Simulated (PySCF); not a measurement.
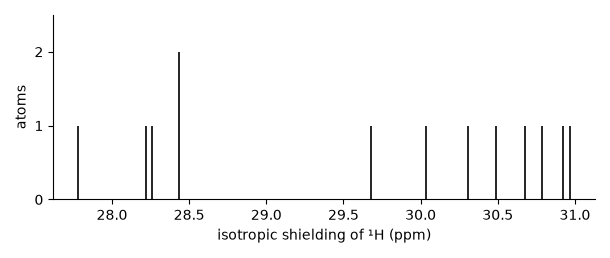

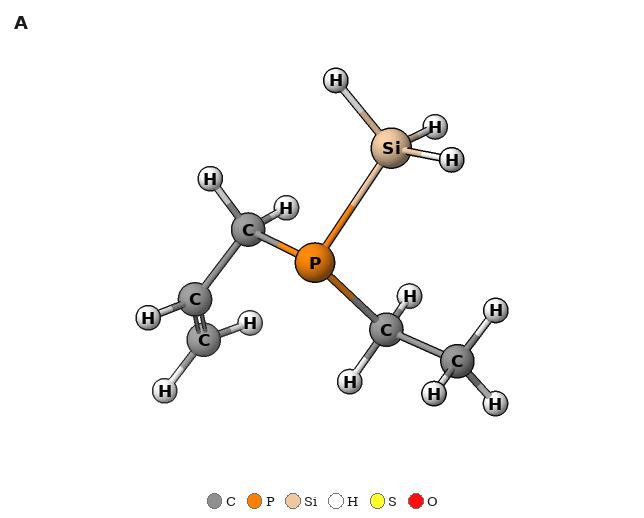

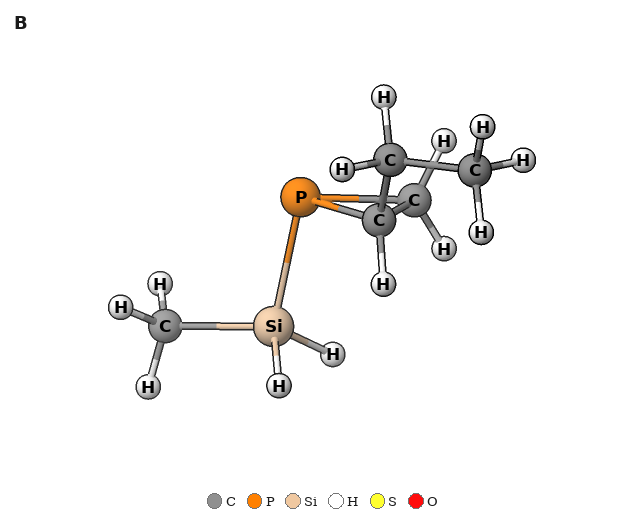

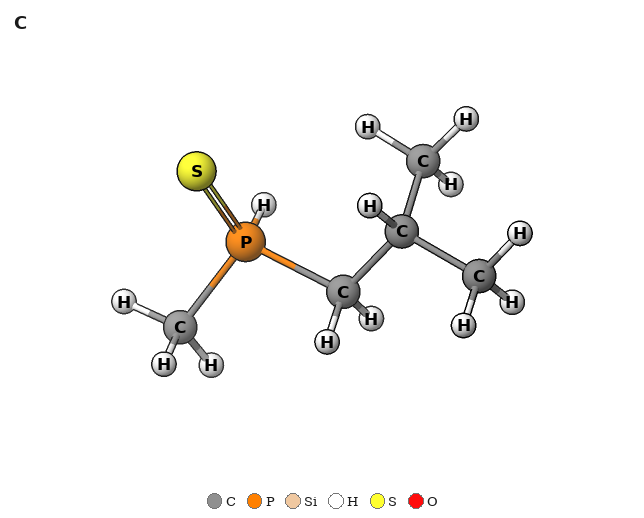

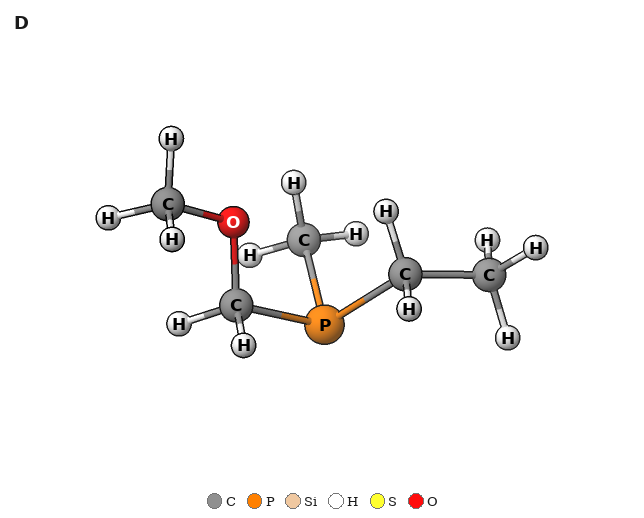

The sticks are computed shieldings of one of the molecules, for one fixed geometry (GFN2-xTB) with near-equal lines merged to their mean. Low shielding means a high chemical shift. Method: GIAO PBE0/pcSseg-1 NMR shielding, non-relativistic, gas phase (PySCF 2.14.0).

Question: Match the spectrum to a structure.

Answer: D, `CCP(C)COC`. Its 13 H atoms give lines at 27.78, 28.22, 28.26, 28.43 (2 atoms), 29.68, 30.03, 30.31, 30.49, 30.68, 30.79, 30.92, 30.97 ppm.

The geometry is semi-empirical. Around P, Si such bond lengths and angles can be off by a tenth of an ångström or more and by several degrees, and values that hang on the shape move with them.

Timing: 4 timed runs behind this (PBE0/pcSseg-1 NMR shielding; inputs of 20 atoms) took 77 s to 2 min of wall time each, on one thread (processor not recorded).
